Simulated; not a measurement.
## Geometry relaxation of AlPCO (part 1 of 2)

The run: geometry relaxation of AlPCO (slab, 4 atoms in the cell). Method and program: DFT PBE+D3(BJ), scalar-relativistic, plane waves, PAW, PAW set soft_1, no spin polarisation.

The input holds or restrains some coordinates. Forces given for the steps count only the free coordinates. Figures and captions count atoms from 1; the log counts them from 0 in places.

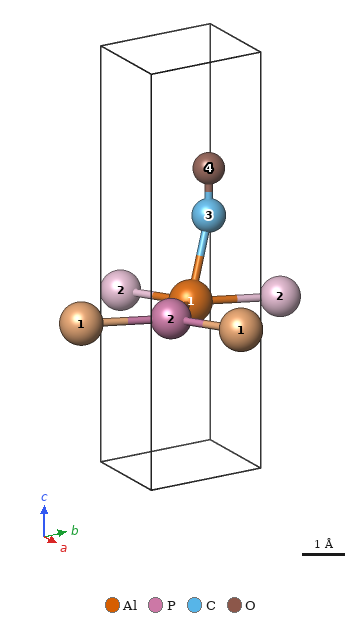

**Figure 1.** The input geometry (ball-and-stick view of the cell of the calculation, with the vacuum cut short, seen slightly off an axis; neighbours outside the cell are drawn fainter; atoms are numbered from 1 in the order of the input). An atom can appear more than once, as a periodic image.

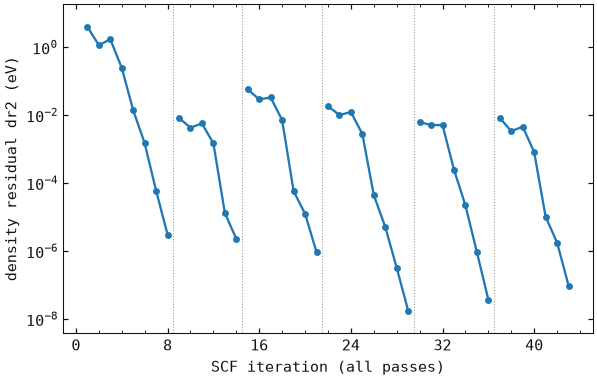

**Figure 2.** Convergence of the self-consistent field: density residual dr2 against the SCF iteration. The dotted lines part the SCF passes of the relaxation: geometry steps, rejected trials and re-solves on a re-selected basis. The 6 passes take 6 to 8 iterations each, 43 in all.

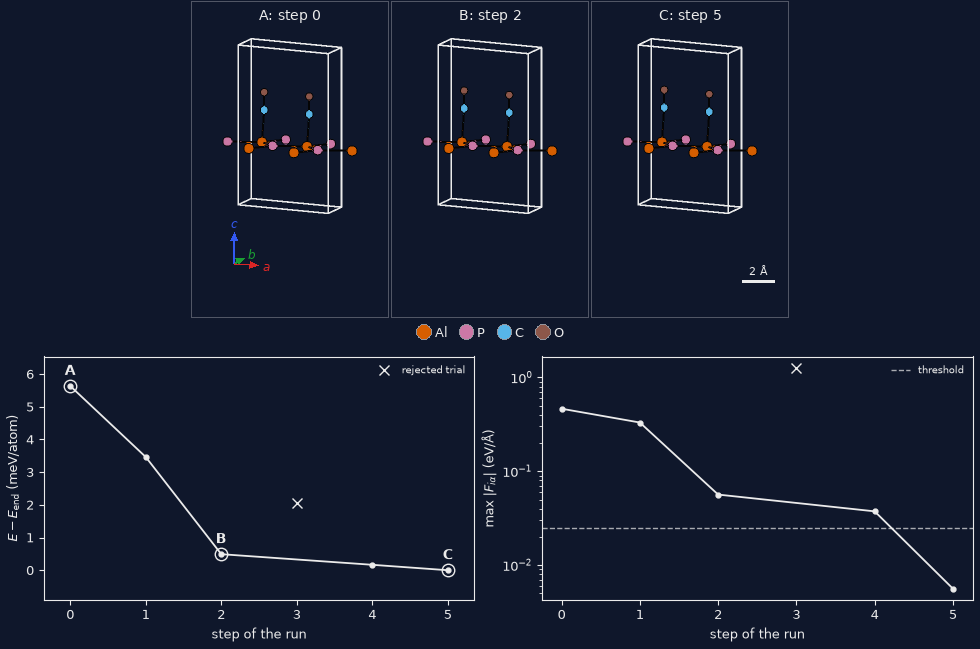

**Figure 3.** Frames of the restrained relaxation (ball-and-stick view of the 2 × 1 repeat of the cell, with the vacuum cut short, with bonded neighbours outside it, seen slightly off an axis) above the curves, on which the letters mark them (the first geometry is step 0 here and step 1 in the log).

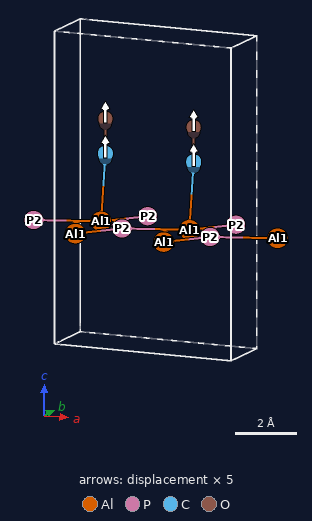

**Figure 4.** Start (faint) and end (solid) with the displacements as white arrows, magnified 5 times (ball-and-stick view of the 2 × 1 repeat of the cell, with the vacuum cut short, with bonded neighbours outside it, seen slightly off an axis). The largest moves, 0.16 Å, are those of C3 and O4. Largest moves by element: C 0.16 Å, O 0.15 Å. Al and P stay in place. The lattice vectors keep their values. Among the contacts that change: Al1–C3 2.118 → 2.268 Å, C3–O4 1.150 → 1.146 Å. Over 5 geometry steps the energy falls by 5.6 meV per atom. The largest force component goes from 0.46 to 0.0056 eV/Å. The line search rejected the trial step at point 3 (counted from 0) and went back. (Atoms are counted from 1 in the order of the input.)

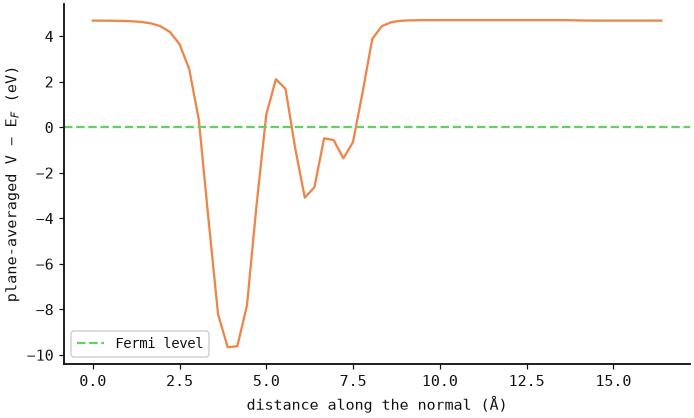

**Figure 5.** Plane average of the electrostatic potential energy of an electron across the cell, from the Fermi level. The vacuum level lies 4.70 eV above the Fermi level.

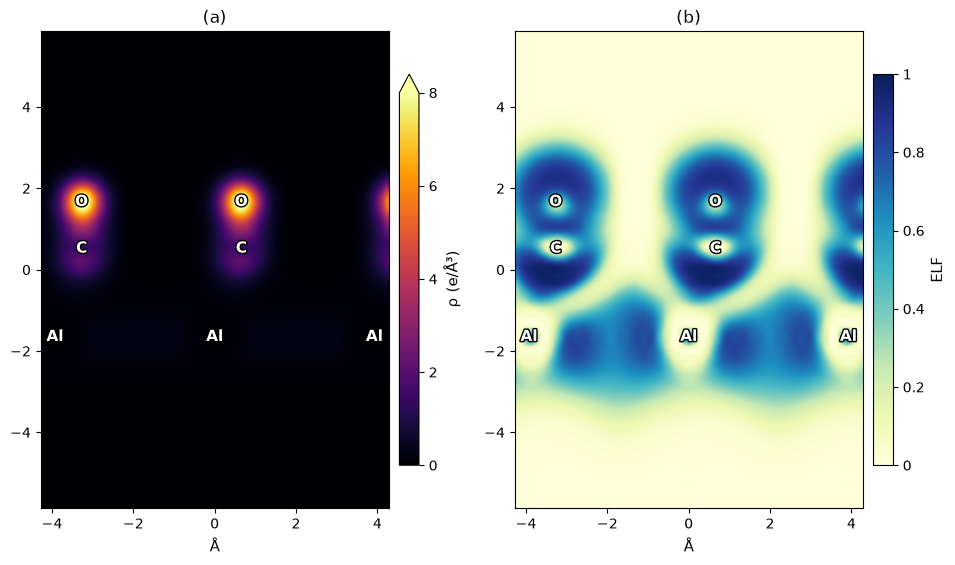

**Figure 6.** (a) valence pseudo-density; (b) electron localisation function on the (100) plane of the calculation cell, a cut from vacuum to vacuum. Atoms in the plane: Al, C and O. C–O (1.15 Å): the density is about 3.9 e/Å³ at the midpoint; the ELF peaks at about 0.85 between the atoms (inside overlapping PAW spheres, so only a guide) (a double or triple bond). Al–C (2.27 Å): the density is about 0.33 e/Å³ at the midpoint; the ELF is about 0.80 at the midpoint. The density dies away to nearly zero in the vacuum. In a PAW calculation such maps are meaningful between the atoms, not at the nuclei.

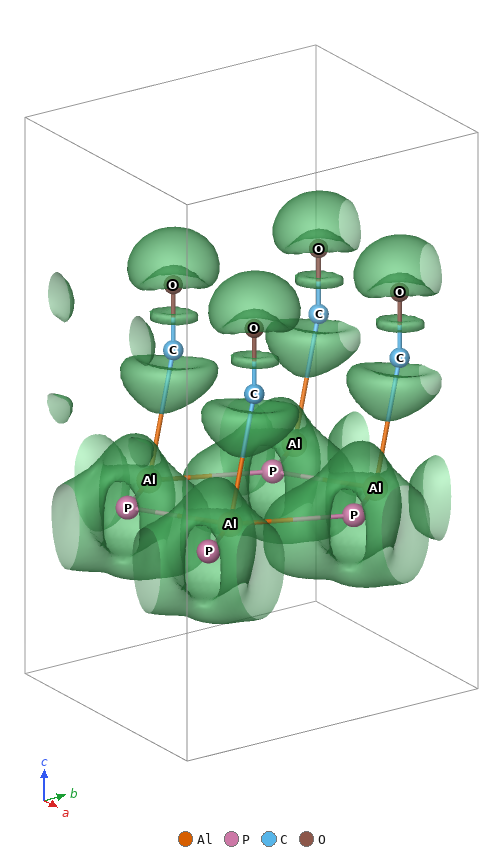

**Figure 7.** Isosurface of the electron localisation function at 0.8 (green), seen slightly off an axis. Core shells and regions of very low density are left out. Sticks mark near contacts. Along the contacts the grid gives the following. C–O (1.15 Å): the ELF peaks at about 0.85 between the atoms (inside overlapping PAW spheres, so only a guide) (a multiple bond by its length, whose ELF region spreads away from the axis). Al–P (2.27 Å): the ELF peaks at about 0.95 between the atoms, which marks localised, shared-pair bonding.

These pictures come from the run below.

The input
```yaml
crystal:
  lattice:
    - [3.9263056458, 0.0, 0.0]
    - [-1.9631528229, 3.4002804323, 0.0]
    - [0.0, 0.0, 16.6587508995]
  atoms:
    - { symbol: Al, position: [0.3333333333, 0.6666666667, 0.2406393447] }
    - { symbol: P, position: [0.6666666667, 0.3333333333, 0.2401140412] }
    - { symbol: C, position: [0.3333333333, 0.8333333333, 0.3615679782] }
    - { symbol: O, position: [0.3333333333, 0.8333333333, 0.430600765] }
basis:
  ecutwfc: 420
kpoints:
  mp_grid: { grid: [9, 9, 1] }
hamiltonian:
  xc: pbe
  pseudopotentials: { kind: paw, paw: { folder: soft_1 } }
  dispersion: d3bj
scf:
  occupations: { method: gaussian, width: 0.05 }
output:
  forces: true
  eigenvalues: true
  write_density: true
  write_potential: true
  elf: true
  volumetric_format: npy
relax:
  adjacent_minimum: "off"
  f_tol: 0.025
  max_steps: 16
  constraints: [{ sites: [0, 1] }, { sites: [2, 3], fix: xy }]
efield:
  axis: 3
  dipole_correction: true
  ramp_width: 0.04
```

Launch command:
```bash
dft run input.yaml --threads 1 --pin off --max-ram 3072MiB --backend cpu --events-out ev --progress --plain --runs-dir out
```

What the program printed
```
Engine: dft, aarch64-unknown-linux-gnu
Pseudopotentials: kind: paw
Pseudopotential: Al, paw, valence charge 3, recommended cutoff 420 eV (normal), [file]
Pseudopotential: P, paw, valence charge 5, recommended cutoff 420 eV (normal), [file]
Pseudopotential: C, paw, valence charge 4, recommended cutoff 420 eV (normal), [file]
Pseudopotential: O, paw, valence charge 6, recommended cutoff 420 eV (normal), [file]
Functional definition: PBE
  parameter kappa = 0.804
  parameter beta = 0.06672455060314922
  exchange = pbe_x(kappa = kappa, mu = beta*pi^2/3)
  correlation = pbe_c(beta = beta)
Crystal: 4 atoms, lattice volume = 222.403 Å³
Basis set: ecut = 420 eV, 4411 PW (Γ), exchange–correlation on 54×54×240 points (8 copies of the dense FFT grid, shifted against one another)
Bands: 13, of which v1, the nominal top of the filled ones, is band 9 counted from 1 (8 counted from 0)
Symmetry: 1 space group operations
Space group: P1 (ITA 1), of the structure as read, at distance tolerance 6.1e-5 Å
k-points: 41 of 81 (time reversal used)
Non-local potential: Al, projectors of the file, l = 0: 2, l = 1: 2, l = 2: 1
Non-local potential: P, projectors of the file, l = 0: 2, l = 1: 2, l = 2: 1
Non-local potential: C, projectors of the file, l = 0: 2, l = 1: 2, l = 2: 1
Non-local potential: O, projectors of the file, l = 0: 2, l = 1: 2, l = 2: 1
PAW form: soft (Blöchl's): semilocal exchange-correlation on the pseudo side does not see the compensation charge
PAW one-centre angular grid: Al, 110 points (default); XC on 64 Gauss nodes
PAW one-centre angular grid: P, 110 points (default); XC on 64 Gauss nodes
PAW one-centre angular grid: C, 110 points (default); XC on 64 Gauss nodes
PAW one-centre angular grid: O, 110 points (default); XC on 64 Gauss nodes
Initial density: superposition of atomic densities (neutral atoms: chi_scale 0, normalization atom)
Initial wavefunctions: pseudopotential atomic-orbital guess
Functional: x = pbe(κ = 0.804, μ = 0.2195149727645171), c = pbe(β = 0.06672455060314922)
SCF iter   1: F=—  HF=-2111.672410 eV  |F-HF|=—  |Δ(HF+E_count)|=         —  Δρ=4.42e-2  dr2=4.07e0  ethr=3.10e-3  p=0.000 e·Å  D=5.21e-7 V/Å  ΔV_dip=-0.00 eV  dr2_dipole=5.58e-3  V_vac-E_F(+/−)=6.50/6.50 eV  ⟨swp⟩=9.5  Hψ=4764  notcnv=0
efield: sawtooth ramp at fractional position 0.8154 (placed from the atoms, in the widest stretch of the axis that holds none; the zero of the levels goes with the place), width 0.0400; the density the first Hamiltonian is built on has a dipole p = 0.000 e·Å; the dipole correction subtracts the counter field D = 5.21e-7 V/Å, which shifts the + side's vacuum level by -0.00 eV against the − side's; the planar-averaged density in the ramp window peaks in size at 6.1e-7 e/Å³
preconditioner: auto → none  [insulator: Δε(μ)=1.728 eV  Ē_g=9.445 eV  σ=0.050 eV  W_gap=1.00  n_scr=8 (ndim 8)  ℏωp=10.0 eV  f_vac=0.585  D(μ)=0.00/eV (n_scr^D=0)  ε∞_Penn≈2.1]
SCF iter   2: F=—  HF=-2110.617113 eV  |F-HF|=—  |Δ(HF+E_count)|=    1.06e0  Δρ=2.52e-2  dr2=1.16e0  ethr=3.10e-3  p=-0.059 e·Å  D=-4.76e-2 V/Å  ΔV_dip=0.79 eV  dr2_dipole=7.06e-2  V_vac-E_F(+/−)=5.49/4.69 eV  ⟨swp⟩=3.6  Hψ=1688  notcnv=0
SCF iter   3: F=—  HF=-2110.706179 eV  |F-HF|=—  |Δ(HF+E_count)|=   8.91e-2  Δρ=2.17e-2  dr2=1.74e0  ethr=3.10e-3  p=0.115 e·Å  D=9.33e-2 V/Å  ΔV_dip=-1.55 eV  dr2_dipole=3.52e-1  V_vac-E_F(+/−)=3.74/5.29 eV  ⟨swp⟩=3.4  Hψ=1683  notcnv=0
SCF iter   4: F=—  HF=-2110.436253 eV  |F-HF|=—  |Δ(HF+E_count)|=   2.70e-1  Δρ=7.48e-3  dr2=2.50e-1  ethr=3.10e-3  p=-0.064 e·Å  D=-5.18e-2 V/Å  ΔV_dip=0.86 eV  dr2_dipole=5.66e-2  V_vac-E_F(+/−)=5.21/4.34 eV  ⟨swp⟩=3.0  Hψ=1488  notcnv=0
SCF iter   5: F=—  HF=-2110.392306 eV  |F-HF|=—  |Δ(HF+E_count)|=   4.39e-2  Δρ=3.85e-3  dr2=1.41e-2  ethr=1.39e-3  p=-0.007 e·Å  D=-5.48e-3 V/Å  ΔV_dip=0.09 eV  dr2_dipole=2.41e-4  V_vac-E_F(+/−)=4.84/4.75 eV  ⟨swp⟩=2.3  Hψ=959  notcnv=0
SCF iter   6: F=—  HF=-2110.391197 eV  |F-HF|=—  |Δ(HF+E_count)|=   1.11e-3  Δρ=1.18e-3  dr2=1.51e-3  ethr=7.84e-5  p=-0.017 e·Å  D=-1.42e-2 V/Å  ΔV_dip=0.24 eV  dr2_dipole=3.81e-7  V_vac-E_F(+/−)=4.90/4.67 eV  ⟨swp⟩=2.8  Hψ=854  notcnv=0
SCF iter   7: F=—  HF=-2110.391145 eV  |F-HF|=—  |Δ(HF+E_count)|=   5.19e-5  Δρ=1.97e-4  dr2=6.02e-5  ethr=8.37e-6  p=-0.019 e·Å  D=-1.56e-2 V/Å  ΔV_dip=0.26 eV  dr2_dipole=8.71e-7  V_vac-E_F(+/−)=4.93/4.67 eV  ⟨swp⟩=2.2  Hψ=903  notcnv=0
SCF iter   8: F=-2110.391162 eV  HF=-2110.391162 eV  |F-HF|=1.79e-7  |Δ(HF+E_count)|=   1.61e-5  Δρ=4.73e-5  dr2=3.07e-6  ethr=8.68e-8  p=-0.018 e·Å  D=-1.50e-2 V/Å  ΔV_dip=0.25 eV  dr2_dipole=8.39e-8  V_vac-E_F(+/−)=4.92/4.67 eV  ⟨swp⟩=16.6  Hψ=5989  notcnv=0
SCF 1 converged in 8 iterations: F = -2110.391162 eV  dr2 = 3.07e-6
  Residual-converged pass: ⟨swp⟩=1.1  Hψ=704  notcnv=0  max |occ|·‖R‖ = 7.0e-9 eV (tolerance 1.0e-8 eV)  dr2=3.07e-6  dr2_onsite=1.43e-7  max |Δocc| = 1.6e-89
  greatest PAW one-centre occupation: 0.890 electrons in one spin orbital (limit 2), on the O atom at site 3 (counted from 0), in its partial waves of l = 0
relax step   1: F+E_penalty+E_count = -2110.39116173 eV  Δ(F+E_penalty+E_count) = +0.000e0 eV  max|allowed force component| = 4.640e-1 eV/Å  Δτ_max = 0.0000 Å  (8 SCF iters, dr2 threshold 1.56e-5 eV, accepted)
Initial density: handed on by an earlier stage of this run
Initial wavefunctions: those handed on with the density
iter 1 solved again at ethr=4.45e-5 eV; its pass at ethr=3.10e-3 eV (dr2=8.01e-3 eV) is discarded
SCF iter   1: F=—  HF=-2110.401129 eV  |F-HF|=—  |Δ(HF+E_count)|=         —  Δρ=3.54e-3  dr2=8.34e-3  ethr=4.45e-5  p=-0.018 e·Å  D=-1.50e-2 V/Å  ΔV_dip=0.25 eV  dr2_dipole=7.35e-5  V_vac-E_F(+/−)=4.90/4.65 eV  ⟨swp⟩=1.0  Hψ=2585  notcnv=0
efield: sawtooth ramp at fractional position 0.8154 (handed on by an earlier solve), width 0.0400; the density the first Hamiltonian is built on has a dipole p = -0.018 e·Å; the dipole correction subtracts the counter field D = -1.50e-2 V/Å, which shifts the + side's vacuum level by +0.25 eV against the − side's; the planar-averaged density in the ramp window peaks in size at 1.3e-6 e/Å³
preconditioner: auto → none  [insulator: Δε(μ)=1.397 eV  Ē_g=8.980 eV  σ=0.050 eV  W_gap=1.00  n_scr=8 (ndim 8)  ℏωp=10.0 eV  f_vac=0.607  D(μ)=0.00/eV (n_scr^D=0)  ε∞_Penn≈2.2]
SCF iter   2: F=—  HF=-2110.400527 eV  |F-HF|=—  |Δ(HF+E_count)|=   6.02e-4  Δρ=1.79e-3  dr2=4.34e-3  ethr=4.45e-5  p=-0.012 e·Å  D=-9.54e-3 V/Å  ΔV_dip=0.16 eV  dr2_dipole=2.68e-4  V_vac-E_F(+/−)=4.87/4.71 eV  ⟨swp⟩=2.1  Hψ=877  notcnv=0
SCF iter   3: F=—  HF=-2110.400928 eV  |F-HF|=—  |Δ(HF+E_count)|=   4.01e-4  Δρ=1.02e-3  dr2=5.75e-3  ethr=2.41e-5  p=-0.023 e·Å  D=-1.91e-2 V/Å  ΔV_dip=0.32 eV  dr2_dipole=1.26e-3  V_vac-E_F(+/−)=4.92/4.60 eV  ⟨swp⟩=2.9  Hψ=980  notcnv=0
SCF iter   4: F=—  HF=-2110.400096 eV  |F-HF|=—  |Δ(HF+E_count)|=   8.32e-4  Δρ=5.97e-4  dr2=1.50e-3  ethr=2.41e-5  p=-0.011 e·Å  D=-8.68e-3 V/Å  ΔV_dip=0.14 eV  dr2_dipole=3.90e-4  V_vac-E_F(+/−)=4.84/4.69 eV  ⟨swp⟩=2.0  Hψ=687  notcnv=0
SCF iter   5: F=—  HF=-2110.399849 eV  |F-HF|=—  |Δ(HF+E_count)|=   2.48e-4  Δρ=1.12e-4  dr2=1.34e-5  ethr=8.32e-6  p=-0.015 e·Å  D=-1.19e-2 V/Å  ΔV_dip=0.20 eV  dr2_dipole=1.42e-6  V_vac-E_F(+/−)=4.87/4.67 eV  ⟨swp⟩=1.0  Hψ=597  notcnv=0
SCF iter   6: F=-2110.399847 eV  HF=-2110.399848 eV  |F-HF|=5.74e-7  |Δ(HF+E_count)|=   1.23e-6  Δρ=4.75e-5  dr2=2.30e-6  ethr=7.42e-8  p=-0.015 e·Å  D=-1.21e-2 V/Å  ΔV_dip=0.20 eV  dr2_dipole=1.33e-8  V_vac-E_F(+/−)=4.87/4.67 eV  ⟨swp⟩=15.3  Hψ=5684  notcnv=0
SCF 2 converged in 6 iterations: F = -2110.399847 eV  dr2 = 2.30e-6
  Residual-converged pass: ⟨swp⟩=1.1  Hψ=706  notcnv=0  max |occ|·‖R‖ = 7.1e-9 eV (tolerance 1.0e-8 eV)  dr2=2.30e-6  dr2_onsite=1.04e-7  max |Δocc| = 5.2e-94
relax step   2: F+E_penalty+E_count = -2110.39984695 eV  Δ(F+E_penalty+E_count) = -8.685e-3 eV  max|allowed force component| = 3.307e-1 eV/Å  Δτ_max = 0.0286 Å  (6 SCF iters, dr2 threshold 1.35e-5 eV, accepted)
iter 1 solved again at ethr=2.98e-4 eV; its pass at ethr=3.10e-3 eV (dr2=5.37e-2 eV) is discarded
```

The PBE+D3(BJ) relaxation behind this (4 atoms in its input) took 81 s of wall time on one thread of Arm Neoverse V2, with a peak memory of 0.46 GiB. The host was shared, and the program was a development build.
